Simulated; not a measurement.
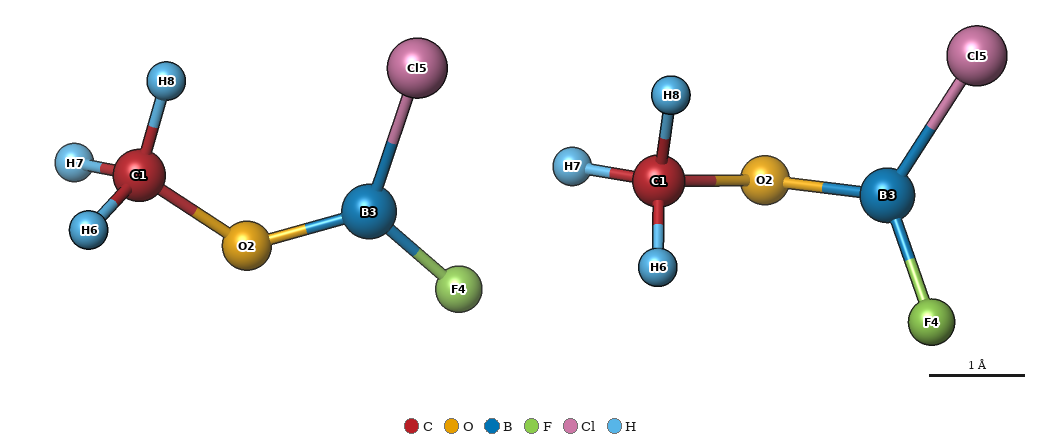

Two geometries of CH₃BClFO (coarse preliminary run), drawn at one scale. One is the start of a relaxation, the other its converged end. The picture is a ball-and-stick view, seen from a free direction.

Level of theory: RKS PBE-D4/def2-SVP. Set-up: force threshold 0.03 eV/Å; at most 200 steps.

Question: Which geometry has the lower energy?

Answer: The left one is the relaxed one. The start comes from a force field. F4 moves most after the best rigid fit: 0.98 Å. By element the largest moves are F 0.98 Å, O 0.90 Å, H 0.71 Å, Cl 0.52 Å, B 0.17 Å, C 0.10 Å. Near-neighbour distances that change, for instance: O2–B3 1.487 → 1.345 Å, B3–F4 1.453 → 1.331 Å, C1–H8 1.165 → 1.109 Å, B3–Cl5 1.827 → 1.779 Å. Among the angles between lasting bonds that change: C1–O2–B3 110.4° → 126.0°, H6–C1–H7 112.6° → 108.4°, O2–C1–H8 108.2° → 111.9°. Among other motions, groups turn about O2–B3 by about 95°, C1–O2 by about 55°. The energy falls by 1.162 eV in 16 geometry steps. Largest force component: 3.3 eV/Å at the start, 0.0065 eV/Å at the end.

Timing: the run behind this (8 atoms in its input) took 26 s (wall time) on 2 threads (processor not recorded). The program was a development build.
